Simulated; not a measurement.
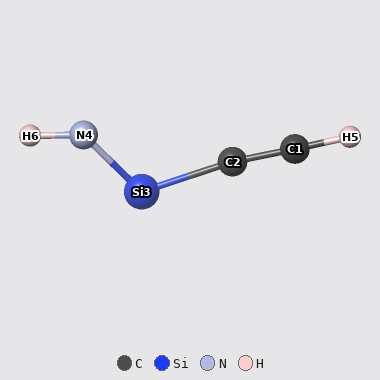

The system is C2H2NSi, SMILES C#C[Si]=N, spin multiplicity 2; the picture shows the reference structure. First axis: angle C2–Si3–N4. Second axis: angle H6–N4–Si3. Nothing is relaxed (all other coordinates rigid). The grid has 9 × 9 points. Points are written as (first, second). Energies: kcal/mol, counted from the lowest grid point. Method: UKS CAM-B3LYP-D4/def2-SVP.

Its coordinates:

```xyz
6

C     1.9242   -0.1440    0.5829
C     0.7261   -0.2086    0.4017
Si   -1.0879   -0.4568    0.3047
N    -1.7925    0.4006   -0.8569
H     2.9876   -0.0740    0.7287
H    -2.7575    0.4828   -1.1610
```

Range: angle C2–Si3–N4 from 68.6 to 158.6°; angle H6–N4–Si3 from 97.6 to 167.6°.

Question: Predict the map.

Answer: The lowest grid point is at (113.6°, 132.6°). No other kind of well shows on this grid. The highest grid point, (68.6°, 97.6°), lies 59.8 kcal/mol above the lowest. Round the minimum the valley is somewhat tilted: raising angle C2–Si3–N4 shifts the best value of angle H6–N4–Si3 downwards (coupling k₁₂/√(k₁₁k₂₂) about 0.3).

| angle H6–N4–Si3 ↓, angle C2–Si3–N4 → | 68.6 | 79.8 | 91.1 | 102.3 | 113.6 | 124.8 | 136.1 | 147.3 | 158.6 |
| --- | --- | --- | --- | --- | --- | --- | --- | --- | --- |
| 167.6 | 25.2 | 15.4 | 7.7 | 3.9 | 3.2 | 5.0 | 9.3 | 16.1 | 25.6 |
| 158.8 | 25.8 | 15.6 | 7.2 | 2.9 | 2.0 | 4.0 | 8.8 | 16.2 | 26.3 |
| 150.1 | 27.1 | 16.1 | 6.9 | 2.1 | 1.0 | 3.1 | 8.1 | 16.0 | 26.7 |
| 141.3 | 29.2 | 17.4 | 7.2 | 1.7 | 0.3 | 2.3 | 7.4 | 15.5 | 26.6 |
| 132.6 | 32.5 | 19.5 | 8.2 | 1.9 | 0.0 | 1.7 | 6.8 | 15.0 | 26.1 |
| 123.8 | 37.1 | 22.8 | 10.1 | 2.9 | 0.4 | 1.7 | 6.5 | 14.5 | 25.4 |
| 115.1 | 43.1 | 27.5 | 13.1 | 4.9 | 1.6 | 2.4 | 6.8 | 14.4 | 25.0 |
| 106.3 | 50.9 | 33.8 | 17.6 | 8.2 | 4.1 | 4.2 | 8.0 | 15.0 | 25.1 |
| 97.6 | 59.8 | 41.9 | 23.8 | 13.1 | 8.0 | 7.3 | 10.4 | 16.8 | 26.2 |

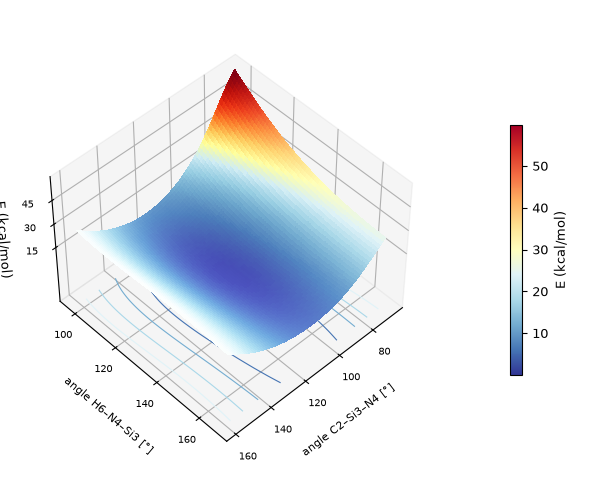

In the figure: a relief with its contours projected below. Between grid points the surface is interpolated.

The whole map (81 points run) took 9.8 min on 1 thread of Intel(R) Xeon(R) Platinum 8259CL CPU @ 2.50GHz (Skylake/Cascade Lake), on a shared host.
